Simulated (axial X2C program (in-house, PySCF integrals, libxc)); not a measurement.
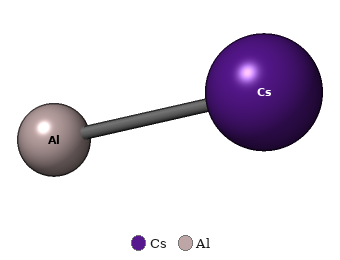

**Figure 1.** The molecule at the reference distance of 3.635 Å.

## CsAl: relativistic diatomic calculation

System: CsAl. The reference is closed-shell CsAl; the roots are vertical excitation energies. The distance is the PBE0 minimum at charge 0.
Method: EOM-EE-CCSD, two-component X2C with atomic mean-field Coulomb and Gaunt terms, Cs dyall-acv3z, Al dyall-av3z (cores contracted) (axial X2C program (in-house, PySCF integrals, libxc)).

### Input
```
{"zs": [55, 13], "q": 0, "bas": ["dyall-acv3z", "dyall-av3z"], "r0": 3.58, "eom": "ee", "thr": -2.0, "nmax": 88}
```

The line is the task of a batch: nuclear charges, charge, bases, a first guess of the distance and further settings. This report covers the levels named above. The log is that of the reference distance 3.635 Å.

Hardware: 1 thread of Arm Neoverse V1, 24 GiB of memory available, shared host.

The run was one of a batch that the task file lists, launched with:
```bash
python <driver script> task.json out
```

### The program's output
```
two-component X2C + atomic mean field  HF
basis functions 216  fitting functions 1122  grid points 5087
iter        total energy     max residual
   1      -8021.826830002     7.68e-01
   2      -8022.183196500     1.24e-02
   3      -8022.186533315     3.77e-03
   4      -8022.186768275     2.26e-03
   5      -8022.186827197     2.48e-04
   6      -8022.186842244     1.27e-04
   7      -8022.186849560     1.36e-04
   8      -8022.186854526     1.46e-04
   9      -8022.186848683     1.34e-04
  10      -8022.186823372     4.83e-05
  11      -8022.186820122     1.10e-05
  12      -8022.186819996     5.57e-06
  13      -8022.186819999     3.17e-06
  14      -8022.186820001     1.19e-06
converged
one-electron -11179.12488988  Coulomb 3267.27832898  exact exchange -209.46486539  xc functional 0.00000000  nuclear repulsion 104.08850229  atomic mean-field constant -4.96389599
correlated 12  virtual 318  natural virtual 88  E(MP2) -0.234478936  MP2 remainder -0.033642295
iter   CCSD correlation   residual
   1     -0.224836935   1.87e-01
   2     -0.234047893   9.46e-02
   3     -0.237228446   5.31e-02
   4     -0.237473859   2.74e-02
   5     -0.237601150   1.35e-02
   6     -0.237648136   7.83e-03
   7     -0.237630269   3.37e-03
   8     -0.237655826   1.81e-03
   9     -0.237664087   1.13e-03
  10     -0.237660216   5.31e-04
  11     -0.237657671   2.56e-04
  12     -0.237655042   1.19e-04
  13     -0.237653945   7.02e-05
  14     -0.237653444   4.90e-05
  15     -0.237653257   3.66e-05
  16     -0.237653227   2.83e-05
  17     -0.237653183   2.31e-05
  18     -0.237653159   1.98e-05
  19     -0.237653150   1.78e-05
(T) -0.007521377046248208  T1 0.0306  D1 0.0726  max T2 0.063
EOM-EE-CCSD roots
2*Omega      energy/Eh   energy/eV  one-particle weight
    0       0.00572249      0.1557      0.952
    0       0.00572671      0.1558      0.952
    0       0.02611056      0.7105      0.959
    0       0.05425910      1.4765      0.771
    0       0.05936140      1.6153      0.002
    2       0.00617087      0.1679      0.952
    2       0.02610713      0.7104      0.959
    2       0.02855814      0.7771      0.922
    2       0.05938688      1.6160      0.000
    4       0.00663573      0.1806      0.952
    4       0.06951248      1.8915      0.859
    4       0.07400406      2.0138      0.036
    6       0.09073583      2.4690      0.872
```

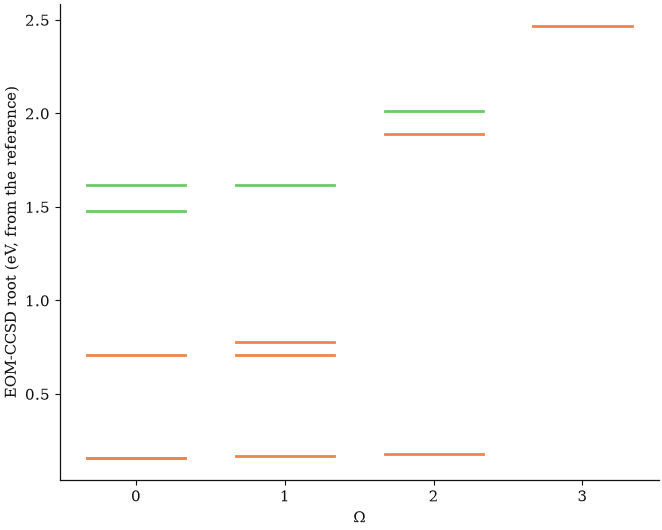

**Figure 2.** EOM-CCSD roots by Ω at 3.63 Å; roots whose one-particle weight is under 0.8 have the second colour. The lowest has Ω = 0 and lies at 0.156 eV, with one-particle weight 0.95. 4 of the 13 roots are less well described at this level.

### Results in brief

- outcome: converged
- HF energy of the reference CsAl: −8022.18682 hartree
- MP2 energy of the reference CsAl: −8022.42130 hartree
- CCSD energy of the reference CsAl (with the MP2 share of the virtual spinors left out of the coupled-cluster step): −8022.45812 hartree
- CCSD(T) energy of the reference CsAl: −8022.46564 hartree
- T1 diagnostic (spinor form; for a closed shell √2 times the usual value): 0.031
- wall time: 66 s
- peak memory: 0.76 GiB
